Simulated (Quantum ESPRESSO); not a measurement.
# Energy and gap at +3 % biaxial strain: 1T-MgF2, 1 layer

Method. Quantum ESPRESSO 7.5 driven by ASE, PBE, GBRV ultrasoft, ESM (bc1); atomic heights clamped; cell area 8.371 Å² at zero strain.

| strain (%) | energy (meV a cell) | gap on the mesh (eV) |
| --- | --- | --- |
| −3 | 59.17 | 7.862 |
| −1.5 | 15.54 | 7.642 |
| 0 | 0.00 | 7.424 |
| +1.5 | 9.63 | 7.212 |

**Question.** What are energy and gap at +3 %, and how stiff is the sheet?

**Worked estimate.** About zero, E'' = (15.54 + 9.63 − 2 × 0.00)/1.5² = 11.19 meV per %² and E' = (9.63 − 15.54)/3 = −1.97 meV per %. With E = A K ε², where K = (C11 + C22)/2 + C12 (C11 + C12 for a hexagonal sheet), K = 11.19 × 10/(2 × 8.371) × 16.02 = 107 N/m. The parabola gives E(+3 %) = 0.00 + 3 × (−1.97) + 4.5 × 11.19 = 44.4 meV. Continuing the last slope, the gap is 2 × 7.212 − 7.424 = 7.000 eV.

**Check.** E = 41.8 meV and the gap 7.003 eV. The parabola misses by +2.6 meV, too high, since bonds soften under tension. The gap's line misses by −0.003 eV.

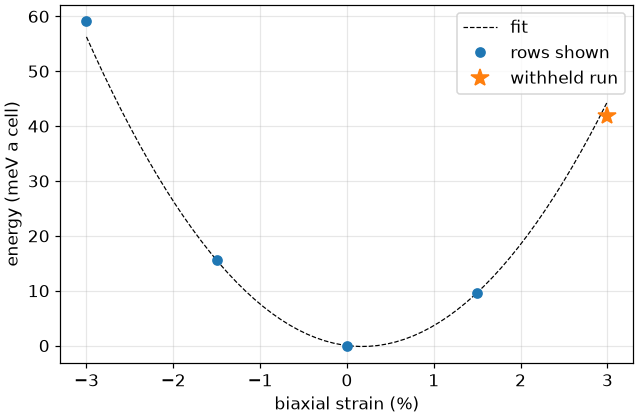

The rows shown, the fit and the withheld run.

Caveats: Clamped heights stiffen sheets with several planes. Semilocal gap, no spin-orbit coupling.

Measured cost: 1.7 min on 2 MPI ranks of Arm Neoverse V2, shared host (Quantum ESPRESSO, whole script of 5 runs, PBE, MgF2, k-mesh 12×12×1, cutoff 40 Ry).
